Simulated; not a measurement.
Atomic calculation, with input and output: Ce

The neutral cerium atom in the configuration [Xe] 4f1 5d1 6s2 (4f: 0.75 up, 0.25 down, 5d: 0.5 up, 0.5 down). Computed at this level: scalar-relativistic Kohn-Sham, SCAN, spin-polarised, spherical densities, finite nucleus (the in-house radial solver).

### Summary

```
                       quantity                      value
                        outcome                  converged
                   total energy         −8861.5992 hartree
                 kinetic energy          9392.1637 hartree
        electron–nucleus energy        −21462.8010 hartree
                 Hartree energy          3419.3205 hartree
    exchange–correlation energy        −210.282430 hartree
radius at density 0.001 e/bohr³                  5.48 bohr
                 SCF iterations                         25
                       hardware  1 CPU thread, shared host
                      wall time                     0.65 s
```

### Input
```
Z 58
configuration [Xe] 4f0.75 4f0.25 5d0.5 5d0.5 6s2
relativity scalar-relativistic
functional scan,scan
spin polarised
nucleus finite rms 4.8771 fm
c 137.035999084
```

Energies in input and log are in hartree, lengths in bohr (the nuclear radius in fm).

The run was one of a batch that the task file lists, launched with:
```bash
python <driver script> task.json out
```

### Output
```
1s      1   1.0000       -1482.19300983
2s      1   1.0000        -238.06234596
2p      1   3.0000        -213.06431798
3s      1   1.0000         -51.57987084
3p      1   3.0000         -43.56685031
3d      1   5.0000         -32.21031452
4s      1   1.0000         -10.56360210
4p      1   3.0000          -7.93273592
4d      1   5.0000          -4.14098770
4f      1   0.7500          -0.19001914
5s      1   1.0000          -1.54204873
5p      1   3.0000          -0.88465030
5d      1   0.5000          -0.11017130
6s      1   1.0000          -0.14269389
1s      2   1.0000       -1482.19298773
2s      2   1.0000        -238.06225087
2p      2   3.0000        -213.06425915
3s      2   1.0000         -51.57417892
3p      2   3.0000         -43.56099223
3d      2   5.0000         -32.20549700
4s      2   1.0000         -10.54706203
4p      2   3.0000          -7.91556623
4d      2   5.0000          -4.12257551
4f      2   0.2500          -0.17163531
5s      2   1.0000          -1.53431312
5p      2   3.0000          -0.87868956
5d      2   0.5000          -0.10562414
6s      2   1.0000          -0.14133482
Etot -8861.599233465176
Ekin 9392.163725030972
Encl -21462.80099766654
Eh 3419.320468979231
Exc -210.2824298088386
err 1.5801340956790335e-06
it 25
```

### Orbitals

| orbital | occupation | energy (eV) | ⟨r⟩ (bohr) | outer maximum (bohr) |
| --- | --- | --- | --- | --- |
| 1s up | 1 | −40332.5 | 0.02457 | 0.0157 |
| 1s down | 1 | −40332.5 | 0.02457 | 0.0157 |
| 2s up | 1 | −6478.0 | 0.1052 | 0.0890 |
| 2s down | 1 | −6478.0 | 0.1052 | 0.0890 |
| 2p up | 3 | −5797.8 | 0.09237 | 0.0717 |
| 2p down | 3 | −5797.8 | 0.09237 | 0.0717 |
| 3s up | 1 | −1403.6 | 0.2781 | 0.254 |
| 3s down | 1 | −1403.4 | 0.2780 | 0.254 |
| 3p up | 3 | −1185.5 | 0.2764 | 0.249 |
| 3p down | 3 | −1185.4 | 0.2763 | 0.249 |
| 3d up | 5 | −876.487 | 0.2537 | 0.206 |
| 3d down | 5 | −876.356 | 0.2536 | 0.206 |
| 4s up | 1 | −287.450 | 0.6374 | 0.593 |
| 4s down | 1 | −287.000 | 0.6374 | 0.593 |
| 4p up | 3 | −215.861 | 0.6749 | 0.619 |
| 4p down | 3 | −215.394 | 0.6748 | 0.619 |
| 4d up | 5 | −112.682 | 0.7450 | 0.652 |
| 4d down | 5 | −112.181 | 0.7450 | 0.652 |
| 5s up | 1 | −41.961 | 1.520 | 1.37 |
| 5s down | 1 | −41.751 | 1.525 | 1.38 |
| 5p up | 3 | −24.073 | 1.758 | 1.54 |
| 5p down | 3 | −23.910 | 1.762 | 1.54 |
| 4f up | 0.75 | −5.171 | 1.107 | 0.707 |
| 4f down | 0.25 | −4.670 | 1.116 | 0.707 |
| 6s up | 1 | −3.883 | 4.368 | 3.73 |
| 6s down | 1 | −3.846 | 4.405 | 3.76 |
| 5d up | 0.5 | −2.998 | 2.940 | 2.21 |
| 5d down | 0.5 | −2.874 | 2.974 | 2.22 |

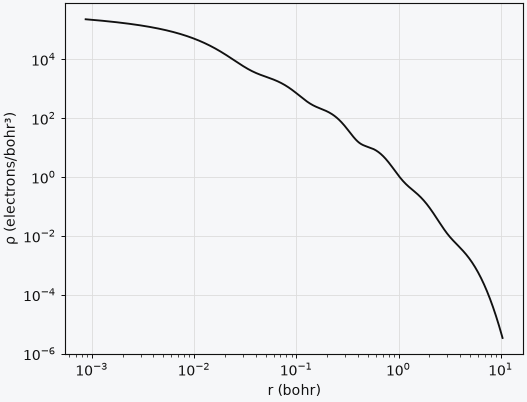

Figure 1. The electron density ρ(r) on a logarithmic scale. The density falls from 230000 electrons/bohr³ at the inner end (r = 0.00087 bohr) to 0.001 at r = 5.48 bohr, a common measure of the size of an atom or ion. The steps in the slope mark the shells; the radial density has its minima at 0.033, 0.14 and 0.44 bohr.

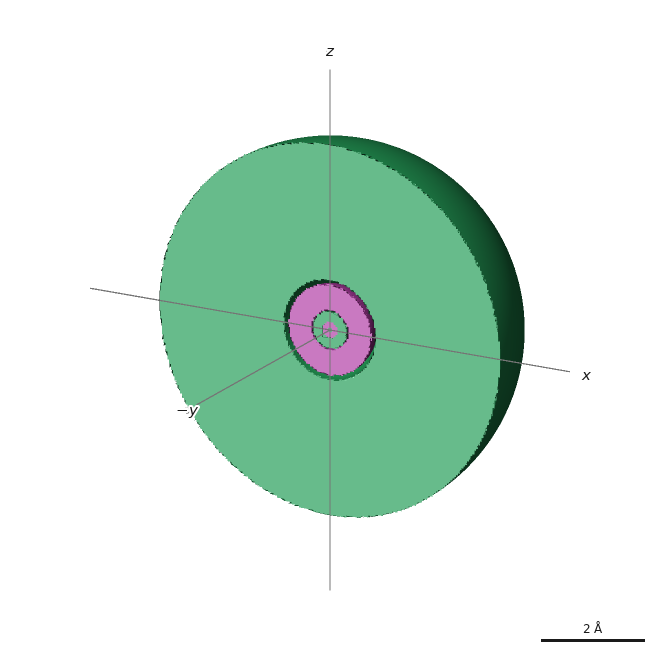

Figure 2. The 6s orbital of up spin. The surface of constant |ψ| that holds about 95 % of the electron is drawn, green where ψ is positive and pink where it is negative, with the half in front of the xz plane cut away and the cut face painted. The radial function comes from the spherical calculation and is multiplied by a real spherical harmonic; the overall sign is chosen so that the largest lobe of P(r) is positive; at the scalar-relativistic level it is the large component. It has no angular node and 5 radial nodes, at r = 0.0302, 0.119, 0.313, 0.733 and 1.82 bohr; only the outer 2 can be made out at this scale. The outermost maximum of P² lies at 3.73 bohr, ⟨r⟩ = 4.37 bohr, 90 % of the charge lies within 6.38 bohr, and the eigenvalue is −3.88 eV, with 1 electron in the shell for this spin.

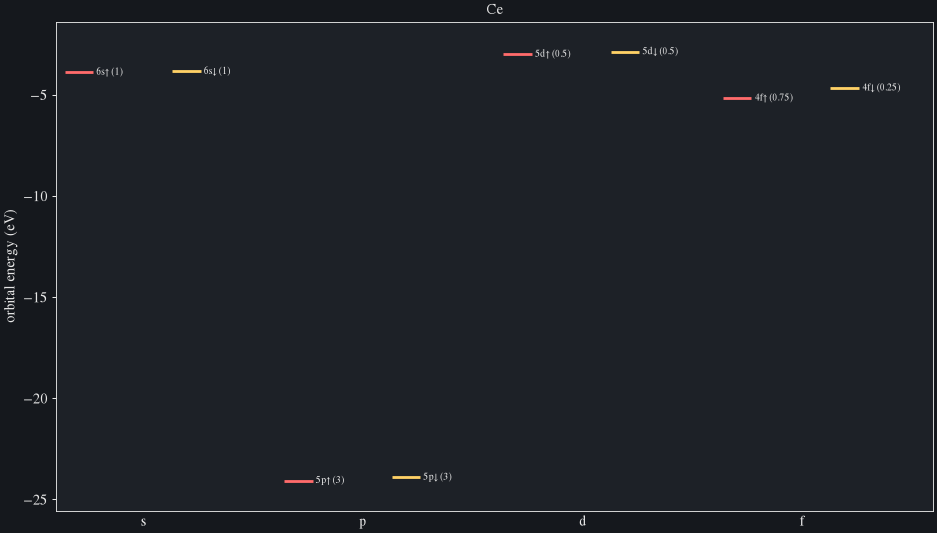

Figure 3. The outer levels are drawn by angular momentum (occupations in brackets, up spins at the left of each column and down spins at the right). The highest occupied level is 5d down at −2.87 eV. The highest 6 occupied levels, from the top down, are 5d down (−2.87 eV), 5d up (−3.00 eV), 6s down (−3.85 eV), 6s up (−3.88 eV), 4f down (−4.67 eV), 4f up (−5.17 eV). The largest exchange splitting (down less up) among the shells drawn in both spins is that of 4f, 0.500 eV. The open 4f shell lies under a filled one.
